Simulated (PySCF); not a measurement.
**BH3O (BH2(OH)): BCCD(T)/STO-6G**

Aim: the energy change on altering one bond length of BH3O (BH2(OH)) at BCCD(T)/STO-6G, from 2 runs. The job is set up through a Python script.

Program for the calculation: PySCF 2.14.0.

## (1) The system as given

The species is BH3O (5 atoms), meant as a singlet with charge 0. As SMILES, `[H]B([H])O`. Geometry: relaxed at GFN2-xTB. This is one conformer, not always the lowest.

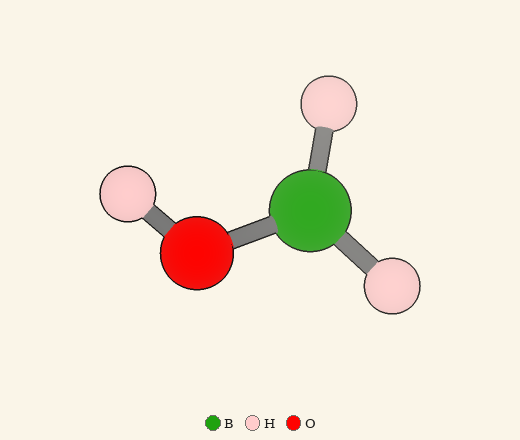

The structure, seen from a chosen angle (boron green, hydrogen pink, oxygen red).

## (2) A single-point energy at BCCD(T)/STO-6G

job.py

```python
from pyscf import gto, scf, cc
from pyscf.cc.bccd import bccd_kernel_

mol = gto.Mole()
mol.atom = '''
B    0.270970   0.302480  -0.108500
H    1.403550   0.390040  -0.395610
H   -0.432910   1.251360  -0.080700
O   -0.159420  -0.918700   0.174490
H   -1.082200  -1.025180   0.410320
'''
mol.basis = 'sto-6g'
mol.verbose = 3
mol.max_memory = 1860
mol.build()

mf = scf.RHF(mol)
mf.conv_tol = 1e-10
mf.kernel()
if not mf.converged:
    mf = mf.newton().run(mf.mo_coeff, mf.mo_occ)

mycc = cc.CCSD(mf, frozen=2).run()
mycc = bccd_kernel_(mycc, diis=True)
e_t = mycc.ccsd_t()
e_tot = mycc.e_tot + e_t
print('E(%s) = %.9f' % ('BCCD(T)', e_tot))
```

Launch:

```sh
$ OMP_NUM_THREADS=1 python job.py
```

Output:

```text
converged SCF energy = -100.953776260989
E(CCSD) = -101.0588190504946  E_corr = -0.1050427895059736
BCCD loop starts.

******** <class 'pyscf.cc.ccsd.CCSD'> ********
CC2 = 0
CCSD nocc = 6, nmo = 11
frozen orbitals 2
max_cycle = 50
direct = 0
conv_tol = 1e-07
conv_tol_normt = 1e-05
diis_space = 6
diis_start_cycle = 0
diis_start_energy_diff = 1e+09
Init E_corr(CCSD) = -0.102649780007225
cycle = 1  E_corr(CCSD) = -0.11630616136562  dE = -0.0136563814  norm(t1,t2) = 0.0723299
cycle = 2  E_corr(CCSD) = -0.111480085560009  dE = 0.00482607581  norm(t1,t2) = 0.0153092
cycle = 3  E_corr(CCSD) = -0.112169971423762  dE = -0.000689885864  norm(t1,t2) = 0.00866362
cycle = 4  E_corr(CCSD) = -0.111791431337019  dE = 0.000378540087  norm(t1,t2) = 0.00450161
cycle = 5  E_corr(CCSD) = -0.111779291281925  dE = 1.21400551e-05  norm(t1,t2) = 0.000541026
cycle = 6  E_corr(CCSD) = -0.111765719981176  dE = 1.35713007e-05  norm(t1,t2) = 0.000176437
cycle = 7  E_corr(CCSD) = -0.111761633064066  dE = 4.08691711e-06  norm(t1,t2) = 3.96217e-05
cycle = 8  E_corr(CCSD) = -0.111761345239862  dE = 2.87824205e-07  norm(t1,t2) = 9.07674e-06
cycle = 9  E_corr(CCSD) = -0.111761282290257  dE = 6.29496047e-08  norm(t1,t2) = 2.73818e-06
CCSD converged
E(CCSD) = -101.0575675580983  E_corr = -0.111761282290257
BCC iter:    0  E:    -101.057567558098  dE:    1.251e-03  |t1|:    1.262e-02

******** <class 'pyscf.cc.ccsd.CCSD'> ********
CC2 = 0
CCSD nocc = 6, nmo = 11
frozen orbitals 2
max_cycle = 50
direct = 0
conv_tol = 1e-07
conv_tol_normt = 1e-05
diis_space = 6
diis_start_cycle = 0
diis_start_energy_diff = 1e+09
Init E_corr(CCSD) = -0.110473072721018
cycle = 1  E_corr(CCSD) = -0.108805316775102  dE = 0.00166775595  norm(t1,t2) = 0.0130184
cycle = 2  E_corr(CCSD) = -0.109604120677408  dE = -0.000798803902  norm(t1,t2) = 0.0021883
cycle = 3  E_corr(CCSD) = -0.109518667931736  dE = 8.54527457e-05  norm(t1,t2) = 0.000951564
cycle = 4  E_corr(CCSD) = -0.109568732749651  dE = -5.00648179e-05  norm(t1,t2) = 0.000360797
cycle = 5  E_corr(CCSD) = -0.109572339732236  dE = -3.60698259e-06  norm(t1,t2) = 9.6783e-05
cycle = 6  E_corr(CCSD) = -0.109572844091083  dE = -5.04358847e-07  norm(t1,t2) = 2.39381e-05
cycle = 7  E_corr(CCSD) = -0.10957289540132  dE = -5.13102367e-08  norm(t1,t2) = 7.13253e-06
CCSD converged
E(CCSD) = -101.0578303835586  E_corr = -0.1095728954013198
BCC iter:    1  E:    -101.057830383559  dE:   -2.628e-04  |t1|:    1.199e-03

******** <class 'pyscf.cc.ccsd.CCSD'> ********
CC2 = 0
CCSD nocc = 6, nmo = 11
frozen orbitals 2
max_cycle = 50
direct = 0
conv_tol = 1e-07
conv_tol_normt = 1e-05
diis_space = 6
diis_start_cycle = 0
diis_start_energy_diff = 1e+09
Init E_corr(CCSD) = -0.109649648415092
cycle = 1  E_corr(CCSD) = -0.109811205532568  dE = -0.000161557117  norm(t1,t2) = 0.00110838
cycle = 2  E_corr(CCSD) = -0.109741107669869  dE = 7.00978627e-05  norm(t1,t2) = 0.000199886
cycle = 3  E_corr(CCSD) = -0.109748905460104  dE = -7.79779024e-06  norm(t1,t2) = 9.91835e-05
cycle = 4  E_corr(CCSD) = -0.109743542903466  dE = 5.36255664e-06  norm(t1,t2) = 4.68223e-05
cycle = 5  E_corr(CCSD) = -0.109743414596363  dE = 1.28307103e-07  norm(t1,t2) = 8.90402e-06
cycle = 6  E_corr(CCSD) = -0.109743389593396  dE = 2.50029671e-08  norm(t1,t2) = 1.80058e-06
CCSD converged
E(CCSD) = -101.0578094853492  E_corr = -0.1097433895933955
BCC iter:    2  E:    -101.057809485349  dE:    2.090e-05  |t1|:    1.637e-05

******** <class 'pyscf.cc.ccsd.CCSD'> ********
CC2 = 0
CCSD nocc = 6, nmo = 11
frozen orbitals 2
max_cycle = 50
direct = 0
conv_tol = 1e-07
conv_tol_normt = 1e-05
diis_space = 6
diis_start_cycle = 0
diis_start_energy_diff = 1e+09
Init E_corr(CCSD) = -0.109743360472578
cycle = 1  E_corr(CCSD) = -0.109743148861116  dE = 2.11611462e-07  norm(t1,t2) = 1.34606e-05
cycle = 2  E_corr(CCSD) = -0.109743259472389  dE = -1.10611273e-07  norm(t1,t2) = 2.77551e-06
cycle = 3  E_corr(CCSD) = -0.109743261771279  dE = -2.29889015e-09  norm(t1,t2) = 1.01347e-06
CCSD converged
E(CCSD) = -101.0578095498388  E_corr = -0.1097432617712793
BCC iter:    3  E:    -101.057809549839  dE:   -6.449e-08  |t1|:    1.079e-06
CCSD(T) correction = -0.00404288260958537
E(BCCD(T)) = -101.061852432
```

Wall time 0.87 s (1 thread of Arm Neoverse V2, shared host); peak memory 0.1 GiB.

## (3) The distorted shape at the same level

input.py

```python
from pyscf import gto, scf, cc
from pyscf.cc.bccd import bccd_kernel_

mol = gto.M(
    atom=[
    ('B', (1.115622, -0.836171, -0.141860)),
    ('H', (2.248202, -0.748611, -0.428970)),
    ('H', (-0.432910, 1.251360, -0.080700)),
    ('O', (0.685232, -2.057351, 0.141130)),
    ('H', (-0.237548, -2.163831, 0.376960)),
],
    verbose=3,
    charge=0,
    basis='sto-6g',
    max_memory=1860,
)

hf = scf.RHF(mol)
hf.conv_tol = 1e-10
hf.kernel()
if not hf.converged:
    hf = hf.newton().run(hf.mo_coeff, hf.mo_occ)

mycc = cc.CCSD(hf, frozen=2).run()
mycc = bccd_kernel_(mycc, diis=True)
e_t = mycc.ccsd_t()
e_final = mycc.e_tot + e_t
print('Final energy', e_final)
```

Launch:

```sh
$ OMP_NUM_THREADS=1 python input.py
```

Output:

```text
converged SCF energy = -100.644084737742
E(CCSD) = -100.8644560429231  E_corr = -0.2203713051808452
BCCD loop starts.

******** <class 'pyscf.cc.ccsd.CCSD'> ********
CC2 = 0
CCSD nocc = 6, nmo = 11
frozen orbitals 2
max_cycle = 50
direct = 0
conv_tol = 1e-07
conv_tol_normt = 1e-05
diis_space = 6
diis_start_cycle = 0
diis_start_energy_diff = 1e+09
Init E_corr(CCSD) = -0.206785082920927
cycle = 1  E_corr(CCSD) = -0.254252213379117  dE = -0.0474671305  norm(t1,t2) = 0.245736
cycle = 2  E_corr(CCSD) = -0.232492936314744  dE = 0.0217592771  norm(t1,t2) = 0.112387
cycle = 3  E_corr(CCSD) = -0.23950542857821  dE = -0.00701249226  norm(t1,t2) = 0.064535
cycle = 4  E_corr(CCSD) = -0.240111724990245  dE = -0.000606296412  norm(t1,t2) = 0.00553251
cycle = 5  E_corr(CCSD) = -0.240055488417551  dE = 5.62365727e-05  norm(t1,t2) = 0.00326869
cycle = 6  E_corr(CCSD) = -0.23991320988191  dE = 0.000142278536  norm(t1,t2) = 0.000944539
cycle = 7  E_corr(CCSD) = -0.239847885586877  dE = 6.5324295e-05  norm(t1,t2) = 0.000365649
cycle = 8  E_corr(CCSD) = -0.239839370246422  dE = 8.51534045e-06  norm(t1,t2) = 0.000131275
cycle = 9  E_corr(CCSD) = -0.239832112841378  dE = 7.25740504e-06  norm(t1,t2) = 5.62629e-05
cycle = 10  E_corr(CCSD) = -0.239833540074352  dE = -1.42723297e-06  norm(t1,t2) = 1.63997e-05
cycle = 11  E_corr(CCSD) = -0.239832504072644  dE = 1.03600171e-06  norm(t1,t2) = 4.47147e-06
cycle = 12  E_corr(CCSD) = -0.239832733868962  dE = -2.29796318e-07  norm(t1,t2) = 2.17519e-06
cycle = 13  E_corr(CCSD) = -0.239832693280529  dE = 4.05884329e-08  norm(t1,t2) = 8.87511e-07
CCSD converged
E(CCSD) = -100.8632902593415  E_corr = -0.2398326932805288
BCC iter:    0  E:    -100.863290259341  dE:    1.166e-03  |t1|:    6.581e-02

******** <class 'pyscf.cc.ccsd.CCSD'> ********
CC2 = 0
CCSD nocc = 6, nmo = 11
frozen orbitals 2
max_cycle = 50
direct = 0
conv_tol = 1e-07
conv_tol_normt = 1e-05
diis_space = 6
diis_start_cycle = 0
diis_start_energy_diff = 1e+09
Init E_corr(CCSD) = -0.234465609301103
cycle = 1  E_corr(CCSD) = -0.222218545735994  dE = 0.0122470636  norm(t1,t2) = 0.0988139
cycle = 2  E_corr(CCSD) = -0.231078030336658  dE = -0.0088594846  norm(t1,t2) = 0.0474587
cycle = 3  E_corr(CCSD) = -0.22912622177039  dE = 0.00195180857  norm(t1,t2) = 0.0236507
cycle = 4  E_corr(CCSD) = -0.229393060744018  dE = -0.000266838974  norm(t1,t2) = 0.00190273
cycle = 5  E_corr(CCSD) = -0.22959503732454  dE = -0.000201976581  norm(t1,t2) = 0.000941501
cycle = 6  E_corr(CCSD) = -0.229585032837415  dE = 1.00044871e-05  norm(t1,t2) = 0.000118333
cycle = 7  E_corr(CCSD) = -0.229588810654285  dE = -3.77781687e-06  norm(t1,t2) = 5.33178e-05
cycle = 8  E_corr(CCSD) = -0.229594372247773  dE = -5.56159349e-06  norm(t1,t2) = 1.93326e-05
cycle = 9  E_corr(CCSD) = -0.22959385138818  dE = 5.20859592e-07  norm(t1,t2) = 6.7996e-06
cycle = 10  E_corr(CCSD) = -0.229594106337714  dE = -2.54949533e-07  norm(t1,t2) = 2.65339e-06
cycle = 11  E_corr(CCSD) = -0.229594027624045  dE = 7.87136685e-08  norm(t1,t2) = 6.23706e-07
CCSD converged
E(CCSD) = -100.8635195894225  E_corr = -0.2295940276240454
BCC iter:    1  E:    -100.863519589422  dE:   -2.293e-04  |t1|:    5.683e-03

******** <class 'pyscf.cc.ccsd.CCSD'> ********
CC2 = 0
CCSD nocc = 6, nmo = 11
frozen orbitals 2
max_cycle = 50
direct = 0
conv_tol = 1e-07
conv_tol_normt = 1e-05
diis_space = 6
diis_start_cycle = 0
diis_start_energy_diff = 1e+09
Init E_corr(CCSD) = -0.229590036124685
cycle = 1  E_corr(CCSD) = -0.230290371022967  dE = -0.000700334898  norm(t1,t2) = 0.00806146
cycle = 2  E_corr(CCSD) = -0.229808382712525  dE = 0.00048198831  norm(t1,t2) = 0.0038794
cycle = 3  E_corr(CCSD) = -0.229941697620288  dE = -0.000133314908  norm(t1,t2) = 0.00214147
cycle = 4  E_corr(CCSD) = -0.229933288248753  dE = 8.40937154e-06  norm(t1,t2) = 0.000132189
cycle = 5  E_corr(CCSD) = -0.229920788336062  dE = 1.24999127e-05  norm(t1,t2) = 7.93438e-05
cycle = 6  E_corr(CCSD) = -0.229920288056975  dE = 5.00279088e-07  norm(t1,t2) = 7.66042e-06
cycle = 7  E_corr(CCSD) = -0.229919814558293  dE = 4.73498682e-07  norm(t1,t2) = 2.85438e-06
cycle = 8  E_corr(CCSD) = -0.22991984969523  dE = -3.51369374e-08  norm(t1,t2) = 1.00438e-06
CCSD converged
E(CCSD) = -100.8635598051852  E_corr = -0.2299198496952304
BCC iter:    2  E:    -100.863559805185  dE:   -4.022e-05  |t1|:    5.463e-04

******** <class 'pyscf.cc.ccsd.CCSD'> ********
CC2 = 0
CCSD nocc = 6, nmo = 11
frozen orbitals 2
max_cycle = 50
direct = 0
conv_tol = 1e-07
conv_tol_normt = 1e-05
diis_space = 6
diis_start_cycle = 0
diis_start_energy_diff = 1e+09
Init E_corr(CCSD) = -0.229949193274051
cycle = 1  E_corr(CCSD) = -0.229988845545327  dE = -3.96522713e-05  norm(t1,t2) = 0.000557582
cycle = 2  E_corr(CCSD) = -0.229972172362962  dE = 1.66731824e-05  norm(t1,t2) = 0.00016667
cycle = 3  E_corr(CCSD) = -0.229973463593187  dE = -1.29123023e-06  norm(t1,t2) = 0.000103798
cycle = 4  E_corr(CCSD) = -0.229974986330183  dE = -1.522737e-06  norm(t1,t2) = 2.3419e-05
cycle = 5  E_corr(CCSD) = -0.229974313203157  dE = 6.73127026e-07  norm(t1,t2) = 9.58262e-06
cycle = 6  E_corr(CCSD) = -0.229974203258013  dE = 1.09945144e-07  norm(t1,t2) = 3.21648e-06
cycle = 7  E_corr(CCSD) = -0.22997412644372  dE = 7.68142929e-08  norm(t1,t2) = 1.16841e-06
CCSD converged
E(CCSD) = -100.8635492768885  E_corr = -0.22997412644372
BCC iter:    3  E:    -100.863549276889  dE:    1.053e-05  |t1|:    1.106e-05

******** <class 'pyscf.cc.ccsd.CCSD'> ********
CC2 = 0
CCSD nocc = 6, nmo = 11
frozen orbitals 2
max_cycle = 50
direct = 0
conv_tol = 1e-07
conv_tol_normt = 1e-05
diis_space = 6
diis_start_cycle = 0
diis_start_energy_diff = 1e+09
Init E_corr(CCSD) = -0.229973932266216
cycle = 1  E_corr(CCSD) = -0.229973745610233  dE = 1.86655983e-07  norm(t1,t2) = 1.08571e-05
cycle = 2  E_corr(CCSD) = -0.229973899246644  dE = -1.53636411e-07  norm(t1,t2) = 3.43103e-06
cycle = 3  E_corr(CCSD) = -0.229973874747012  dE = 2.44996317e-08  norm(t1,t2) = 2.38916e-06
CCSD converged
E(CCSD) = -100.8635494367684  E_corr = -0.2299738747470124
BCC iter:    4  E:    -100.863549436768  dE:   -1.599e-07  |t1|:    5.159e-07
CCSD(T) correction = -0.00945920245821889
Final energy -100.87300863922665
```

Wall time 0.99 s (1 thread of Arm Neoverse V2, shared host); peak memory 0.1 GiB.

## (4) Summary of results

Level: BCCD(T)/STO-6G, 2 core orbitals frozen.

| quantity | value |
| --- | --- |
| first shape: total energy | -101.06185 Eh |
| first shape: correlation energy (2 core orbitals frozen) | -108.1 mEh |
| first shape: (T) correction | -4.04 mEh |
| distorted shape: total energy | -100.87301 Eh |
| distorted shape: correlation energy (2 core orbitals frozen) | -228.9 mEh |
| distorted shape: (T) correction | -9.46 mEh |
| energy change with the B1–H3 bond stretched from 1.182 to 2.600 Å | 5.139 eV |

What this shows: With the B1–H3 bond stretched from 1.182 to 2.600 Å the energy rises by 5.14 eV (119 kcal/mol). The first shape isn't relaxed at this level, so the change isn't measured from a minimum. The minimal basis adds a large error of its own. The triples (first shape) make up 3.7 % of the correlation energy. The triples (distorted shape) make up 4.1 % of the correlation energy.
